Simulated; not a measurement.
# Calculations on SiH5O2Cl

**1. Relaxation**

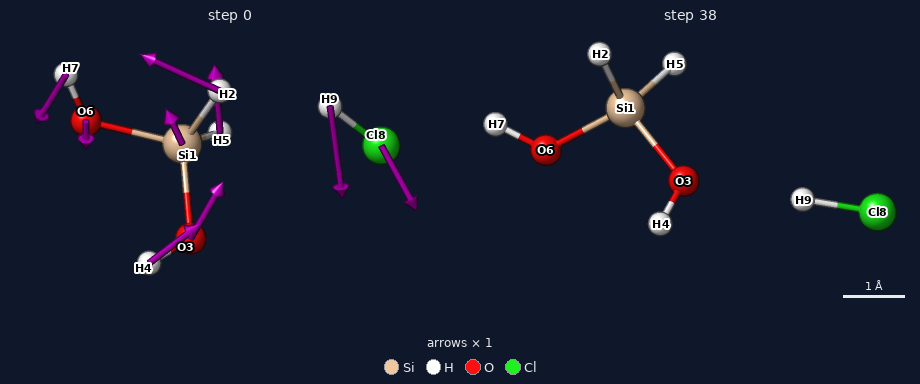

The structure of SiH5O2Cl before (left) and after (right) a relaxation, at one scale. The purple arrows give the displacements, at their true length.

Style: ball-and-stick. Shown face on.

The run was meant to prepare an end point of a later path (reaction) calculation, from a guessed geometry; whether the relaxed structure still is that end point isn't judged here.

Method: RHF/def2-SVP. Settings: no spin polarisation; force threshold 0.03 eV/Å; at most 50 steps.

Describe what moved and what it gained.

The largest move after the best rigid fit is that of H9, 1.73 Å. Largest moves by element: H 1.73 Å, Cl 1.27 Å, O 1.18 Å, Si 0.72 Å. Near-neighbour distances that change, for instance: Cl8–H9 1.319 → 1.281 Å, Si1–O3 1.637 → 1.652 Å, Si1–H2 1.470 → 1.479 Å, Si1–O6 1.650 → 1.643 Å. Among the angles between lasting bonds that change: O3–Si1–H5 108.8° → 105.7°, H2–Si1–O6 106.9° → 108.9°. Over 34 accepted moves (38 points after the start) the energy falls by 38.8 kJ/mol. The largest force component goes from 1.4 to 0.012 eV/Å. The line search rejected the trial steps at points 8, 20, 26, 31 of the run, counted from 0.

Limits of the set-up: Hartree-Fock leaves out electron correlation.

**2. Relaxation**

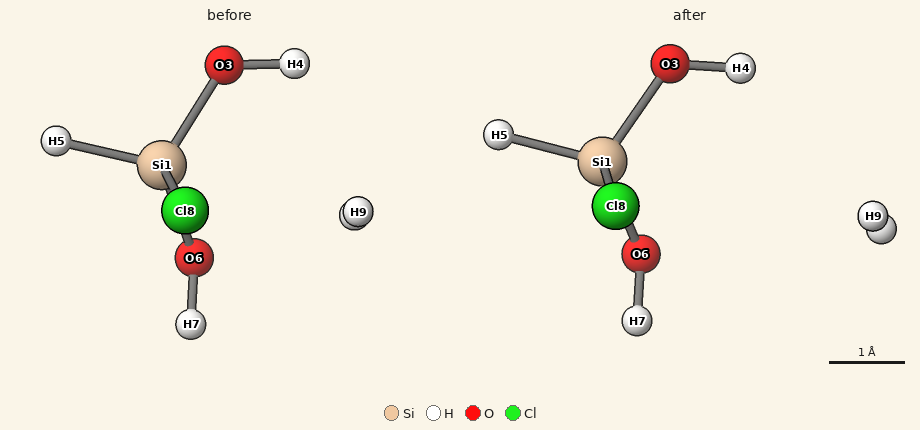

The structure of SiH$_{5}$O$_{2}$Cl before (left) and after (right) a relaxation, at one scale.

The picture is a ball-and-stick view, seen at a tilt.

The run was meant to prepare an end point of a later path (reaction) calculation, from a guessed geometry; whether the relaxed structure still is that end point isn't judged here.

All numbers below come from RHF/def2-SVP. Settings: no spin polarisation; force threshold 0.03 eV/Å; at most 50 steps.

> Describe what moved and what it gained.

The largest move after the best rigid fit is that of an H atom, 0.92 Å. By element the largest moves are H 0.92 Å, Cl 0.40 Å, Si 0.27 Å, O 0.19 Å. Some distances before and after: H–H 0.709 → 0.748 Å, Cl–Si 2.111 → 2.076 Å. Over 8 accepted moves (9 points after the start) the energy falls by 6.83 kcal/mol. The largest force component goes from 1.5 to 0.022 eV/Å. The line search rejected the trial step at point 5 of the run, counted from 0.

Limits of the set-up: the start holds two separate molecules, 2.3 Å apart at their closest, whose relative position is a soft coordinate and is computed without a dispersion correction; Hartree-Fock leaves out electron correlation.

**3. Path**

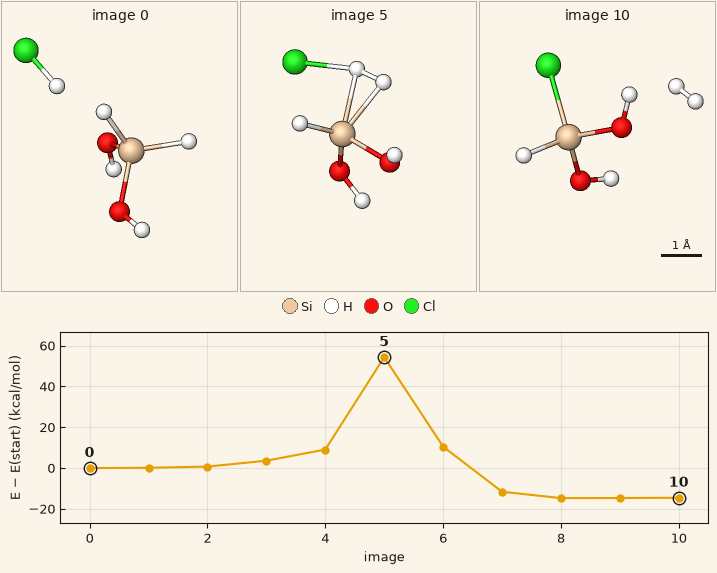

NEB run on SiH₅O₂Cl. Images are numbered from 0 (start) to 10 (end). A ball-and-stick model, seen from a free direction.

Theory: RHF/def2-SVP. Settings: 9 movable images; climbing image; force threshold 0.05 eV/Å; iteration limit 60; starting path through a guess of the saddle point.

Question: Read off the barrier and say what moves.

Answer: Breaking: Cl–H (1.28 → 3.61 Å), H–Si (1.48 → 3.86 Å). Forming: H–H (4.26 → 0.75 Å), Cl–Si (4.54 → 2.08 Å). Forward barrier 54.4 kcal/mol, backward barrier 69.0 kcal/mol, with image 5 at the top; the reaction energy is −14.6 kcal/mol. Image 8 lies below both ends, at −14.7 kcal/mol, which points to an intermediate minimum that so few images don't resolve. The band converged in 26 iterations. The largest component of the band force went from 9 to 0.05 eV/Å. The climbing image converged on the top of the path. Its vibrational analysis gives one imaginary mode (952i cm⁻¹), as a transition state must have.

Limits of the set-up: Hartree-Fock leaves out electron correlation.

The run took 4.9 min on 1 thread of Arm Neoverse V2, with other jobs on the host, peak memory 0.18 GiB.
